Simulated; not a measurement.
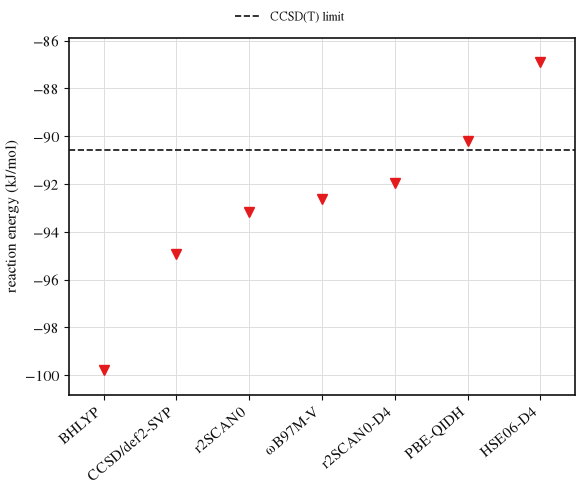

Electronic reaction energy of CH₅AlFN (C[NH][AlH][F]) + HF (F) → AlHF₂ ([F][AlH][F]) + CH₅N (CN) (SMILES in brackets) at several levels (functionals in def2-TZVPP unless a basis is named), isolated molecules at PBE0-D4 triple-zeta geometries, minima by their frequencies, no zero-point or thermal terms. The line is frozen-core CCSD(T) at the basis limit (MP2 extrapolated from triple and quadruple zeta, plus CCSD(T) less MP2 in a smaller set). PBE-QIDH holds a correlation term that converges slowly with the basis, so part of the distance to the limit is basis error. No dispersion term is added to BHLYP, r2SCAN0 and PBE-QIDH. The distance of CCSD/def2-SVP to the limit includes basis error.

What range do the values span, the line included?

From −99.8 kJ/mol (BHLYP) to −86.9 kJ/mol (HSE06-D4).

Give the values.

```
        level  kJ/mol  less CCSD(T) limit
        BHLYP   −99.8                −9.2
CCSD/def2-SVP   −94.9                −4.3
      r2SCAN0   −93.2                −2.6
      ωB97M-V   −92.6                −2.0
   r2SCAN0-D4   −91.9                −1.4
     PBE-QIDH   −90.2                 0.4
     HSE06-D4   −86.9                 3.7
CCSD(T) limit   −90.6                 0.0
```

Note: one conformer of each flexible molecule.
